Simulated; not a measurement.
AlH2Cl: several calculations on one system

## 1. Relaxation

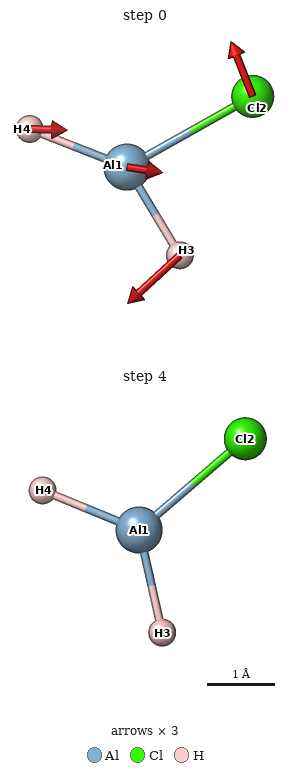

The structure of AlH2Cl before (top) and after (bottom) a relaxation, at one scale. The red arrows give the displacements, 3 times their true length.

A ball-and-stick model, seen face on.

The run was meant to prepare an end point of a later path (reaction) calculation, from a guessed geometry; whether the relaxed structure still is that end point isn't judged here.

The calculation used RKS PBE0/def2-SVP. Set-up: no spin polarisation; force threshold 0.03 eV/Å; at most 50 steps.

Summarise the run.

The energy falls by 11.6 kcal/mol in 4 geometry steps. The largest force component goes from 1.4 to 0.0092 eV/Å. H3 moves most after the best rigid fit: 0.36 Å. Largest moves by element: H 0.36 Å, Cl 0.30 Å, Al 0.19 Å. Some distances before and after: Al1–Cl2 2.175 → 2.107 Å, Al1–H3 1.549 → 1.579 Å. Among the angles between lasting bonds that change: Cl2–Al1–H3 87.8° → 117.5°, H3–Al1–H4 142.5° → 125.1°, Cl2–Al1–H4 129.6° → 117.4°. Cost: 6.3 s on 1 thread of Arm Neoverse V1, with other jobs on the host, peak memory 0.098 GiB.

## 2. Relaxation

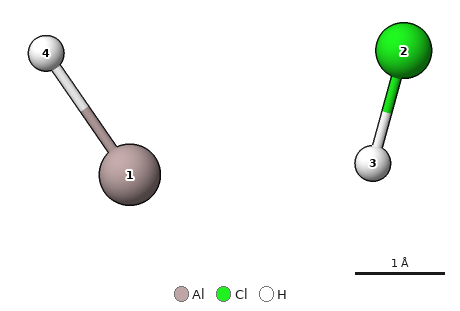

AlH$_{2}$Cl, before the relaxation. A ball-and-stick model, seen face on.

The run was meant to prepare an end point of a later path (reaction) calculation, from a guessed geometry; whether the relaxed structure still is that end point isn't judged here.

All numbers below come from an electronic-structure code, RKS PBE0/def2-SVP.

The input:
```yaml
crystal:
  periodic: [false, false, false]
  atoms:
    - { symbol: Al, position_ang: [-0.153354, 0.0, -1.005325] }
    - { symbol: Cl, position_ang: [1.697705, 0.0, 1.87989] }
    - { symbol: H, position_ang: [2.08842, 0.0, 0.602973] }
    - { symbol: H, position_ang: [-1.685772, 0.0, -0.353338] }
basis:
  gaussian: { orbitals: def2-SVP }
hamiltonian:
  xc: pbe0
relax:
  f_tol: 0.03
  max_steps: 50
output:
  orbitals: {}
```

Run as
```bash
dft run input.yaml --threads 1 --pin off --max-ram 2048MiB --backend cpu --events-out ev --progress --plain --runs-dir out
```

**Where does the relaxation end?**

After 8 accepted moves (9 points after the start) the energy has fallen by 0.111 eV. Largest force component: 1 eV/Å at the start, 0.018 eV/Å at the end. The line search rejected the trial step at point 8 of the run, counted from 0. Cl2 moves most after the best rigid fit: 0.70 Å. By element the largest moves are Cl 0.70 Å, H 0.47 Å, Al 0.16 Å. Among the contacts that change: Al1–Cl2 3.428 → 2.901 Å, Cl2–H3 1.335 → 1.290 Å.

Step by step:

```csv
step,"E − E(0), eV","largest force component, eV/Å",note
0,0.0000,1.0486,
1,-0.0176,0.6831,
2,-0.0244,0.7126,
3,-0.0479,0.1795,
4,-0.0735,0.2846,
5,-0.0755,0.9092,
6,-0.1072,0.0664,
7,-0.1098,0.2001,
8,-0.1014,0.1160,rejected
9,-0.1113,0.0180,
```

Final geometry:

```xyz
4

Al   -0.2294    0.0000   -1.1430
Cl    1.2178    0.0000    1.3707
H     2.4304    0.0000    0.9311
H    -1.4718    0.0000   -0.0347
```

The end point in the same view:

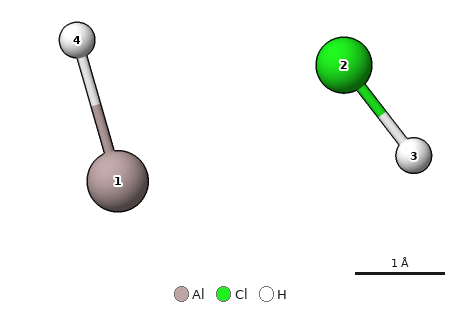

Limits of the set-up: the start holds two separate molecules, 2.8 Å apart at their closest, whose relative position is a soft coordinate and is computed without a dispersion correction.

## 3. Path

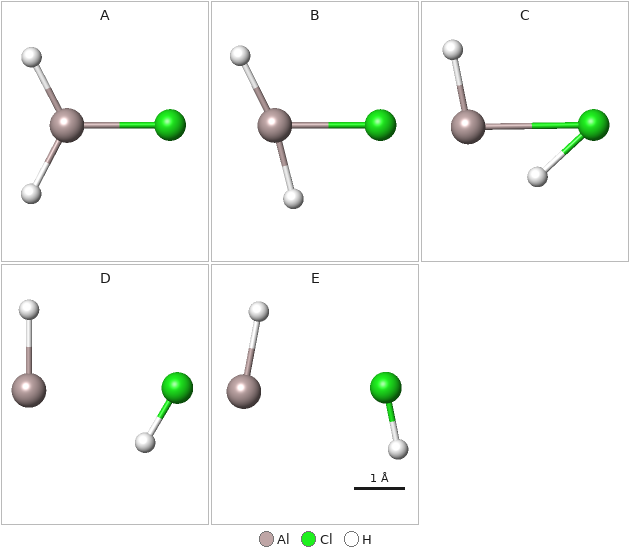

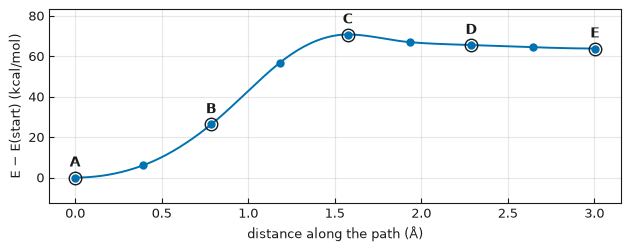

A nudged-elastic-band calculation for AlH2Cl. Images are numbered from 0 (start) to 8 (end). Frames A to E are images 0, 2, 4, 6, 8. The picture is a ball-and-stick view, seen face on.

All numbers below come from RKS PBE0/def2-SVP.

The input:
```yaml
crystal:
  periodic: [false, false, false]
  atoms:
    - { symbol: Al, position_ang: [0.459583, 0.0, 0.120805] }
    - { symbol: Cl, position_ang: [0.81913, 0.0, 2.196839] }
    - { symbol: H, position_ang: [1.714332, 0.0, -0.837403] }
    - { symbol: H, position_ang: [-1.046045, 0.0, -0.356042] }
basis:
  gaussian: { orbitals: def2-SVP }
hamiltonian:
  xc: pbe0
neb:
  order_check: false
  images: 7
  f_tol: 0.03
  max_iterations: 60
  final_atoms:
    - { symbol: Al, position_ang: [-0.4288575, 0.0, -1.02369033] }
    - { symbol: Cl, position_ang: [1.3685222, 0.0, 1.25283301] }
    - { symbol: H, position_ang: [2.50426019, 0.0, 0.64158435] }
    - { symbol: H, position_ang: [-1.49692489, 0.0, 0.25347196] }
  initial_path:
    images:
      - { positions_ang: [[0.459583, 0.0, 0.120805], [0.81913, 0.0, 2.196839], [1.714332, 0.0, -0.837403], [-1.046045, 0.0, -0.356042]] }
      - { positions_ang: [[0.34460953, 0.0, 0.09073846], [0.99934027, 0.0, 2.1176379], [1.72562738, 0.0, -0.62265466], [-1.12257717, 0.0, -0.46152271]] }
      - { positions_ang: [[0.22963606, 0.0, 0.06067193], [1.17955053, 0.0, 2.0384368], [1.73692275, 0.0, -0.40790631], [-1.19910934, 0.0, -0.56700341]] }
      - { positions_ang: [[0.11466259, 0.0, 0.03060539], [1.3597608, 0.0, 1.95923569], [1.74821813, 0.0, -0.19315797], [-1.27564151, 0.0, -0.67248412]] }
      - { positions_ang: [[-0.00031088, 0.0, 0.00053886], [1.53997106, 0.0, 1.88003459], [1.7595135, 0.0, 0.02159037], [-1.35217368, 0.0, -0.77796482]] }
      - { positions_ang: [[-0.10744754, 0.0, -0.25551844], [1.49710884, 0.0, 1.7232342], [1.94570017, 0.0, 0.17658887], [-1.38836148, 0.0, -0.52010563]] }
      - { positions_ang: [[-0.21458419, 0.0, -0.51157574], [1.45424663, 0.0, 1.5664338], [2.13188685, 0.0, 0.33158736], [-1.42454928, 0.0, -0.26224643]] }
      - { positions_ang: [[-0.32172085, 0.0, -0.76763303], [1.41138441, 0.0, 1.40963341], [2.31807352, 0.0, 0.48658586], [-1.46073708, 0.0, -0.00438723]] }
      - { positions_ang: [[-0.4288575, 0.0, -1.02369033], [1.3685222, 0.0, 1.25283301], [2.50426019, 0.0, 0.64158435], [-1.49692489, 0.0, 0.25347196]] }
```

Command:
```bash
dft run input.yaml --threads 1 --pin off --max-ram 2048MiB --backend cpu --events-out ev --progress --plain --runs-dir out
```

**Describe the mechanism and the energy profile.**

Forward barrier 70.8 kcal/mol, backward barrier 6.9 kcal/mol, with image 4 at the top; the reaction energy is +63.8 kcal/mol. Breaking: Al–Cl (2.11 → 2.90 Å), Al–H (1.58 → 3.37 Å). Forming: Cl–H (3.16 → 1.29 Å). The band converged in 10 iterations. The largest component of the band force went from 11 to 0.012 eV/Å. The climbing image converged on the top of the path. Its vibrational analysis gives one imaginary mode (790i cm⁻¹), as a transition state must have.

The run took 69 s on 1 thread of Arm Neoverse V1 (shared host), peak memory 0.09 GiB.
